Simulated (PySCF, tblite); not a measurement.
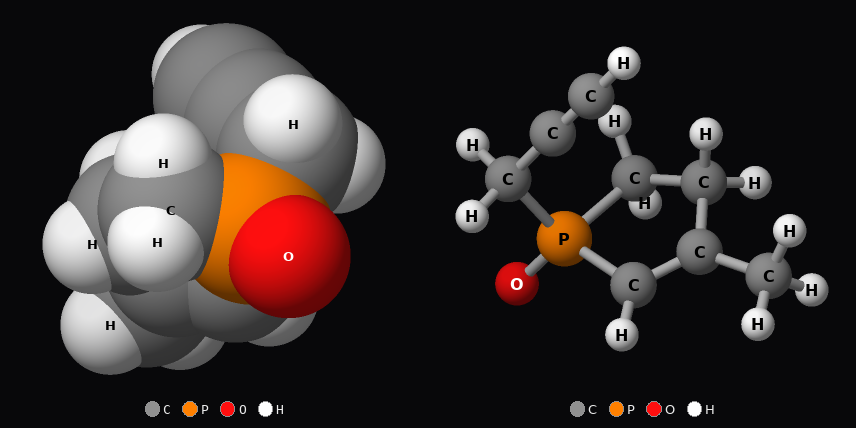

The same structure drawn twice, from different directions.

The geometry was computed by an optimisation with GFN2-xTB. A GFN2-xTB frequency run at this geometry shows a minimum.

**Give the formula.**

C₈H₁₁OP, 21 atoms: 8 carbon, 11 hydrogen, 1 oxygen and 1 phosphorus.

**Give a SMILES string for it.**

C#CC[P@]1(=O)C=C(C)CC1

**Count the bonded pairs by element.**

11 C–H, 6 C–C, 3 C–P, 1 O–P.

The parts below concern this one geometry. Atoms keep their numbers from picture to picture.

Geometry

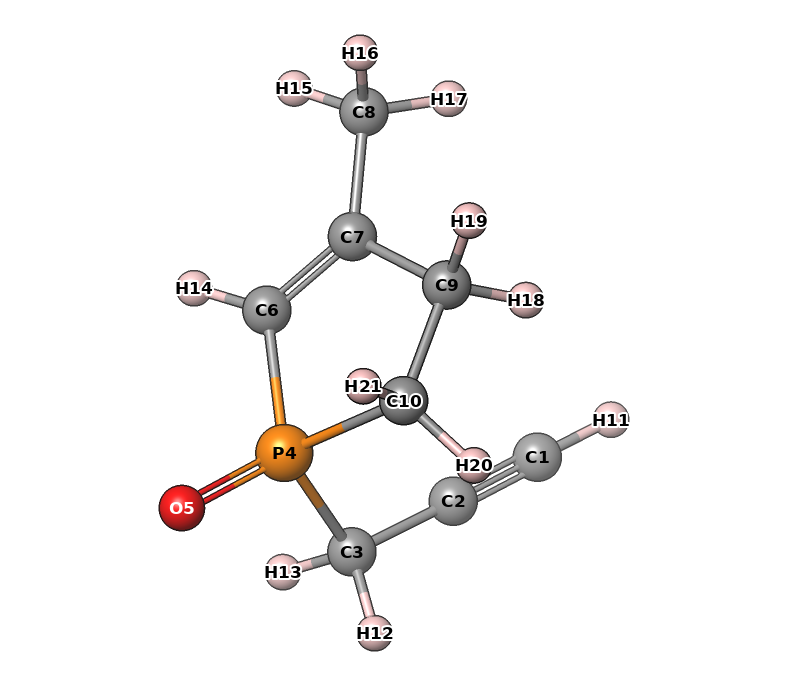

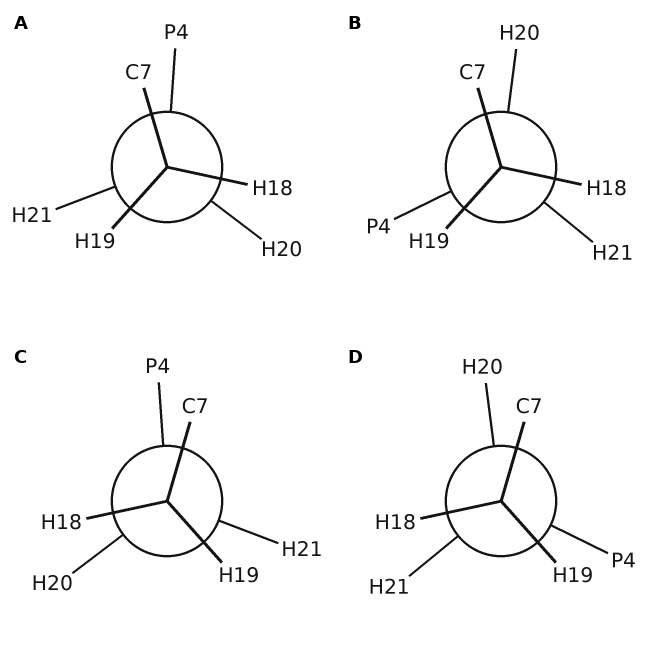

Depth is shown by fading: the farther an atom, the more it takes the colour of the background. Bonds that would overlap in a projection are set slightly apart. A GFN2-xTB frequency run at this geometry shows a minimum.

**Which Newman projection shows the view along C9–C10, with C9 in front?**

A. The torsion angle C7–C9–C10–P4 is 20°, synperiplanar.

NMR shielding

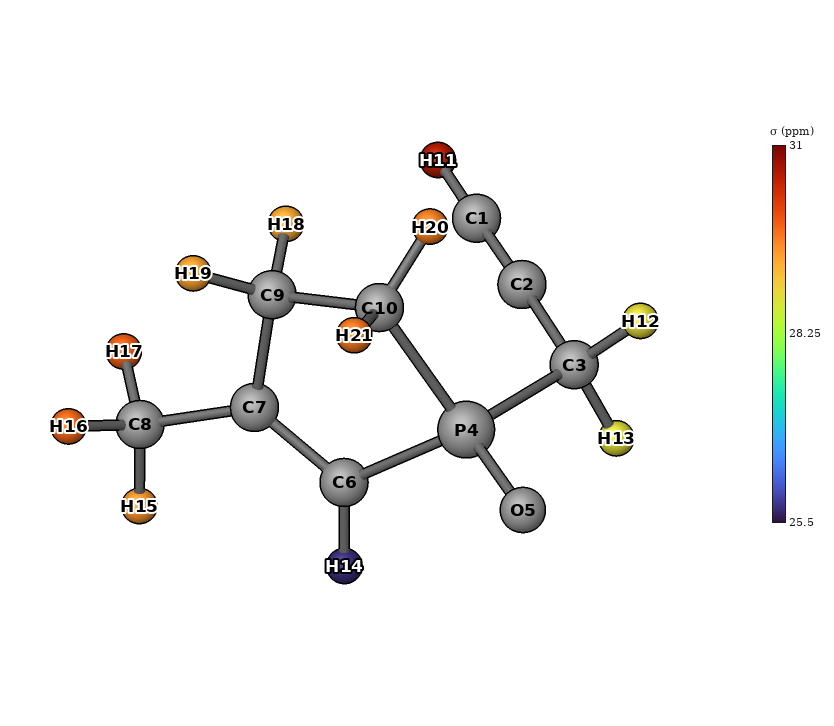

Atoms are coloured by their isotropic NMR shieldings (H only, the others grey). A GFN2-xTB frequency run at this geometry shows a minimum. Level of theory: GIAO PBE0/pcSseg-1 NMR shielding, non-relativistic, gas phase (PySCF 2.14.0).

Give the isotropic NMR shieldings of the H atoms atom by atom.

```json
{"atom": "H11", "σ (ppm)": "30.55"}
{"atom": "H12", "σ (ppm)": "28.81"}
{"atom": "H13", "σ (ppm)": "28.78"}
{"atom": "H14", "σ (ppm)": "25.72"}
{"atom": "H15", "σ (ppm)": "29.45"}
{"atom": "H16", "σ (ppm)": "29.76"}
{"atom": "H17", "σ (ppm)": "29.85"}
{"atom": "H18", "σ (ppm)": "29.30"}
{"atom": "H19", "σ (ppm)": "29.35"}
{"atom": "H20", "σ (ppm)": "29.60"}
{"atom": "H21", "σ (ppm)": "29.67"}
```

Dipole moment

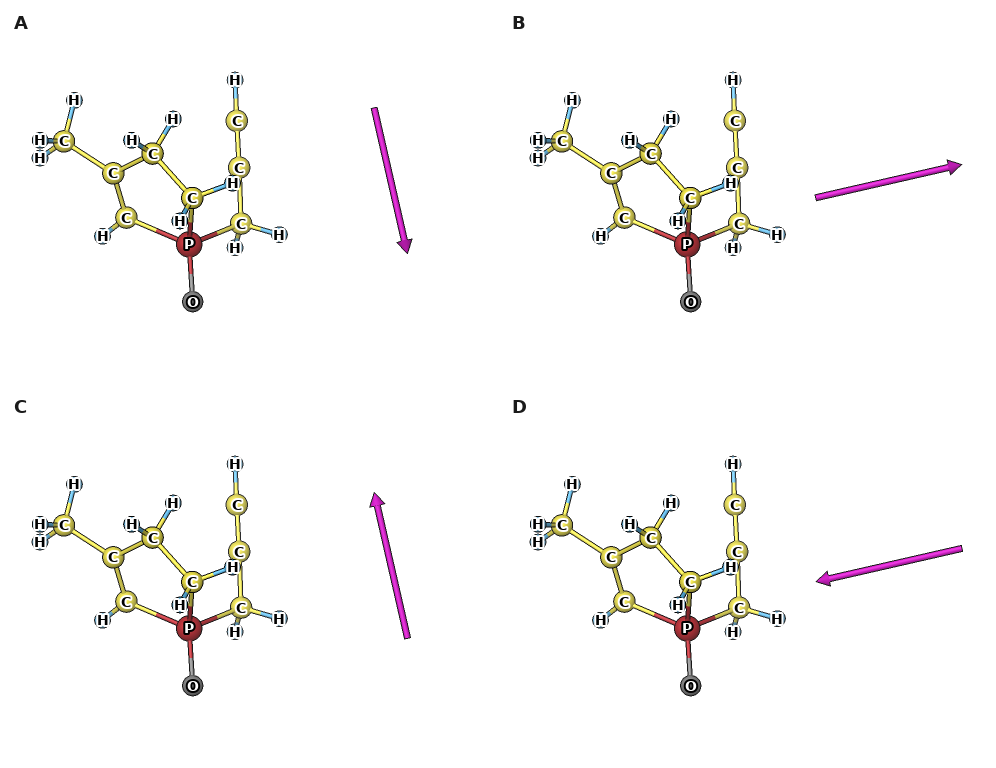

The same molecule four times, each with an arrow. A GFN2-xTB frequency run at this geometry shows a minimum. Method: PBE0/pcSseg-1, gas phase (PySCF 2.14.0).

**Which arrow points along the dipole moment, from the negative to the positive end?**

C. The dipole moment is 4.58 D.

Charges

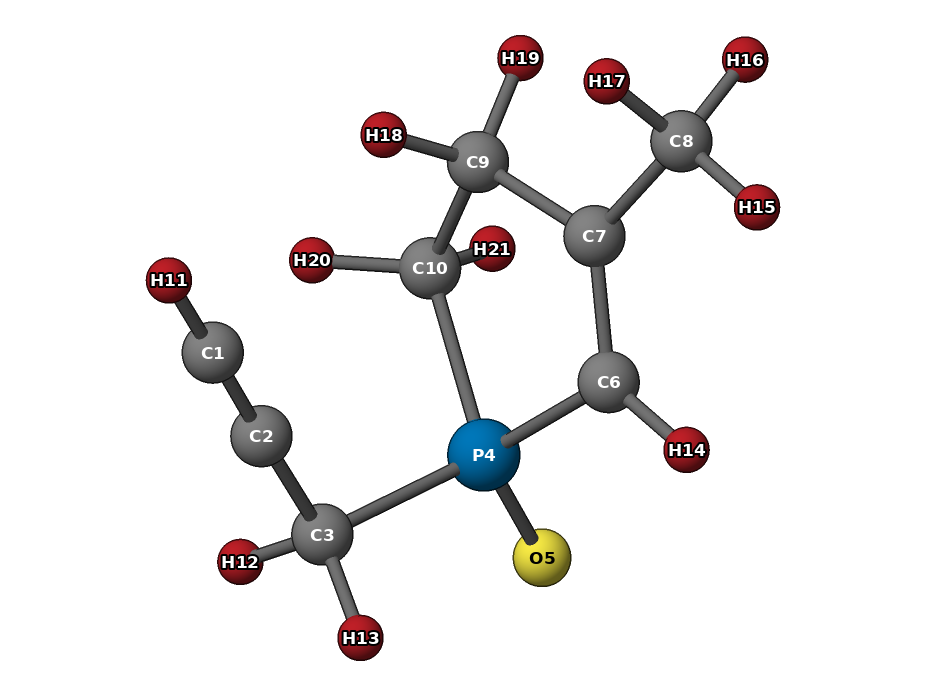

The questions are on Mulliken charges. A GFN2-xTB frequency run at this geometry shows a minimum. Level of theory: PBE0/pcSseg-1, gas phase (PySCF 2.14.0).

**Which atom carries the highest charge (most positive or least negative)?**

P4 (0.96 e).

**And the lowest?**

O5 (−0.59 e).

List the Mulliken charges.

```tsv
atom	value (e)
C1	−0.37
C2	0.16
C3	−0.33
P4	0.96
O5	−0.59
C6	−0.30
C7	−0.34
C8	−0.13
C9	−0.12
C10	−0.46
H11	0.04
H12	0.19
H13	0.19
H14	0.10
H15	0.12
H16	0.13
H17	0.13
H18	0.16
H19	0.13
H20	0.15
H21	0.17
```

Ring current

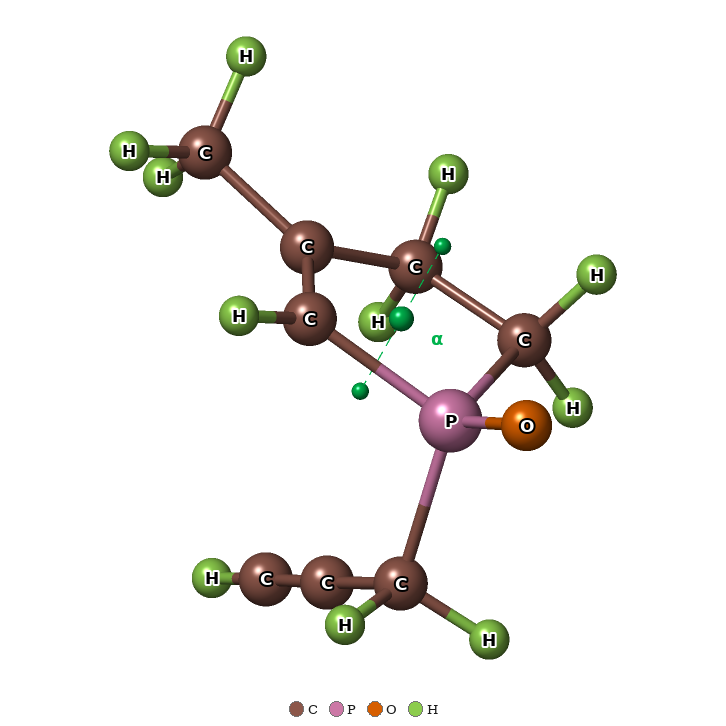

The small points mark where nucleus-independent chemical shifts (NICS) were computed: at the centre of each lettered ring and 1 Å above and below it. A GFN2-xTB frequency run at this geometry shows a minimum. Method: GIAO PBE0/pcSseg-1 NMR shielding, non-relativistic, gas phase (PySCF 2.14.0).

Give NICS(0), NICS(1) and the out-of-plane component NICS(1)zz for each ring (means of the two sides).

```csv
ring,members,NICS(0),NICS(1),NICS(1)zz
α,C4P,−3.4,−3.9,−4.9
```

Values in ppm.

**What do the values say about the ring currents?**

Ring α: weak, as in a non-aromatic ring. NICS is one index among several.

Mulliken values depend strongly on the basis set and can even reverse the polarity of a bond. The geometry is semi-empirical. Around P such bond lengths and angles can be off by a tenth of an ångström or more and by several degrees, and values that hang on the shape move with them.

Wall times with 21 atoms in the input: PBE0/pcSseg-1 NMR shielding in PySCF, 48 s, on one thread of Arm Neoverse V2. The hosts were shared with other jobs.
